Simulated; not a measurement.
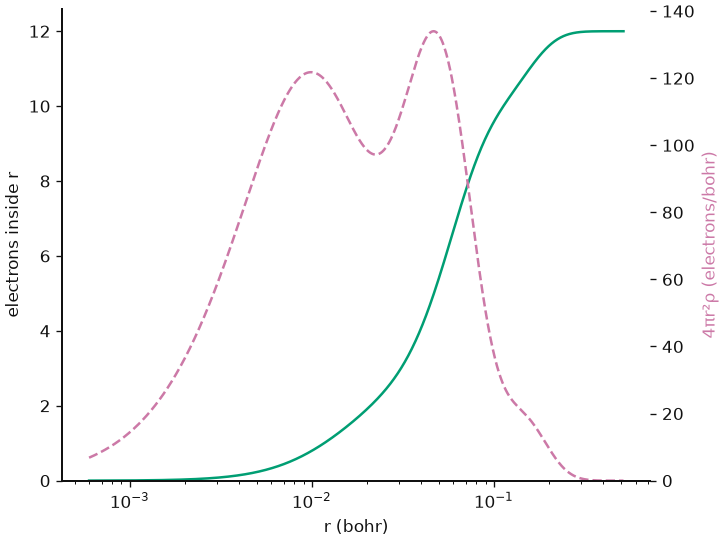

The Po⁷²⁺ ion in the configuration [Ne] 3s2. Method: Dirac Kohn-Sham, BLYP, spin-unpolarised, spherical densities, point nucleus; computed with the in-house radial solver.

The plot shows the number of electrons inside radius r (solid) and the radial density 4πr²ρ (dashed).

What does the plot show?

Answer. The count levels off at 12 electrons. Half of them lie within 0.0544 bohr, 90 % within 0.147 bohr and 99 % within 0.244 bohr. The radial density has a minimum at 0.0224 bohr, where the count stands at 2.1; this parts the shells that the density resolves.

Run time: the run behind this took 0.06 s of wall time on one thread (processor not recorded).
